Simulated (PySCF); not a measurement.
# What a change does: single-point calculation on GeH4

System: GeH4.
Method of the first run: RKS PBE0-D4/def2-TZVPP, density fitting (PySCF 2.14.0).

The geometry comes from this level: PBE0-D4/def2-TZVP. Text and figures count atoms from 1; the logs count them from 0 in places.

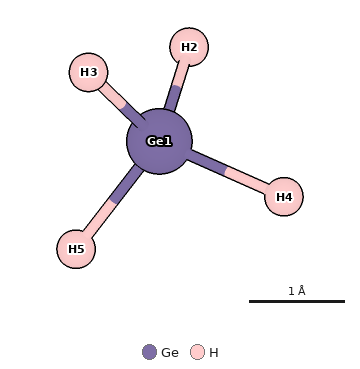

**Figure 1.** The structure (ball-and-stick view, seen at a tilt; atoms are numbered from 1 in the order of the input). Sticks mark near contacts. Bond lengths as drawn: Ge–H 1.53 Å.

Input, the first run:
```python
import json, numpy as np
from pyscf import gto, scf, dft, mp, cc
EV, BOHR = 27.211386245988, 0.529177210903
mol = gto.M(atom="""
Ge -1.229706 -0.684408 -0.267718
H -0.259748 -1.576848 -1.053374
H -0.934392 -0.806067 1.233166
H -2.672293 -1.129985 -0.543310
H -1.051734 0.775045 -0.707315
""", basis="def2-tzvpp", charge=0, spin=0, max_memory=7225, verbose=0)
def mean_field(mol, dm=None):
    mf = dft.RKS(mol, xc="pbe0").density_fit()
    mf.conv_tol = 1e-9; mf.grids.level = 4
    mf.kernel(dm0=dm)
    if not mf.converged: mf = mf.newton().run(mf.mo_coeff, mf.mo_occ)
    assert mf.converged
    return mf
def d4(mol):
    from pyscf.dispersion.dftd4 import DFTD4Dispersion
    real = gto.M(atom=[(mol.atom_pure_symbol(i), mol.atom_coord(i)) for i in range(5)], unit='B', charge=mol.charge, spin=None, basis='def2-svp', verbose=0)
    r = DFTD4Dispersion(real, xc="pbe0", atm=True).get_dispersion(grad=True); return r["energy"], r["gradient"]
def energy_and_gradient(mol, dm=None):
    mf = mean_field(mol, dm); e, g = d4(mol)
    return mf, (mf.e_tot + e) * EV, (mf.nuc_grad_method().kernel()[:5] + g) * EV / BOHR
out = {}
mf = mean_field(mol); e = d4(mol)[0]
out.update(energy=(mf.e_tot + e) * EV, converged=True, dispersion=e * EV)
out['s2'] = mf.spin_square()[0]; out['nelec'] = mol.nelec
print(f"Total energy {out['energy']:.6f} eV, <S^2> {out['s2']:.4f}")
json.dump(out, open("out.json", "w"), default=float)
```

Launched with:
```bash
OMP_NUM_THREADS=4 python run.py
```

Hardware: 4 threads of Intel Xeon, 31 GiB of memory available, shared host.

Output (the first run):
```
Total energy -56575.755931 eV, <S^2> 0.0000
```

For the second run the input was changed thus:
```diff
-    mf = dft.RKS(mol, xc="pbe0").density_fit()
+    mf = dft.RKS(mol, xc="pbe").density_fit()
-    r = DFTD4Dispersion(real, xc="pbe0", atm=True).get_dispersion(grad=True); return r["energy"], r["gradient"]
+    r = DFTD4Dispersion(real, xc="pbe", atm=True).get_dispersion(grad=True); return r["energy"], r["gradient"]
```

What does this change do to the results?

The total energies belong to different models, so their difference says nothing on which is more stable or more accurate. The functional changes from PBE0 to PBE.

Output (the second run):
```
Total energy -56574.114188 eV, <S^2> 0.0000
```

The two runs side by side:

| quantity | the first run | the second run |
| --- | --- | --- |
| outcome | converged | converged |
| total energy (hartree) | −2079.120682 | −2079.060349 |
| basis functions | 104 | 104 |
| wall time (shared host) | 1.8 s | 2.4 s |
